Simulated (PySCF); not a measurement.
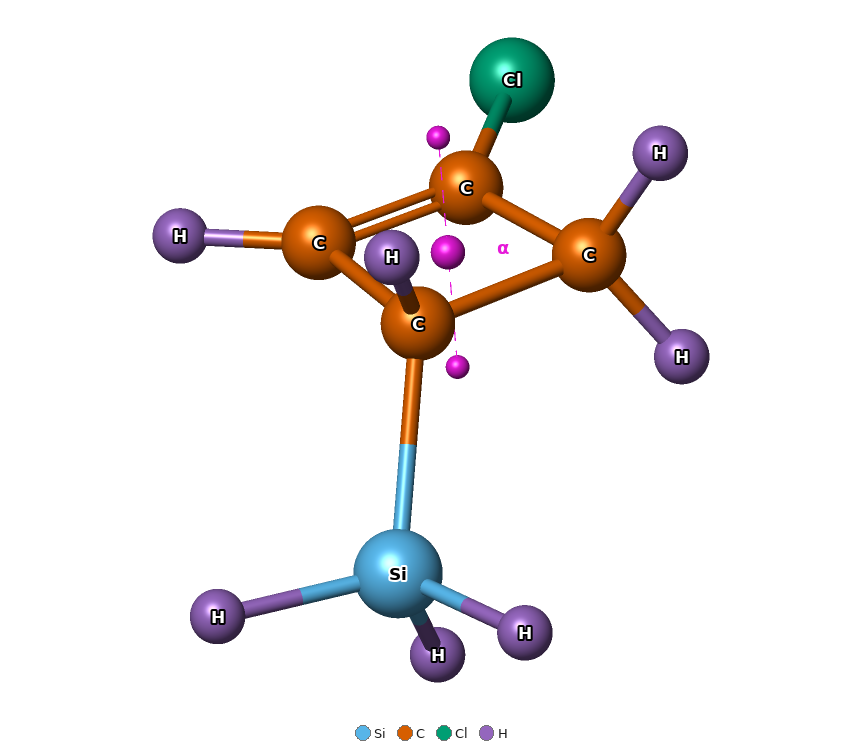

The small points mark where nucleus-independent chemical shifts (NICS) were computed: at the centre of each lettered ring and 1 Å above and below it. The computed structure is the end point of a GFN2-xTB optimisation. No frequency run is at hand to confirm it as a minimum. Level of theory: GIAO PBE0/pcSseg-1 NMR shielding, non-relativistic, gas phase (PySCF 2.14.0).

Give NICS(0), NICS(1) and the out-of-plane component NICS(1)zz for each ring (means of the two sides).

```
ring  members  NICS(0)  NICS(1)  NICS(1)zz
   α       C4     −4.3     −2.7       −1.8
```

Values in ppm.

The geometry is semi-empirical. Around Si such bond lengths and angles can be off by a tenth of an ångström or more and by several degrees, and values that hang on the shape move with them.

The PBE0/pcSseg-1 NMR shielding run behind this (13 atoms in its input) took 30 s of wall time on one thread of Arm Neoverse N1, with a peak memory of 0.71 GiB. The host was shared with other jobs.
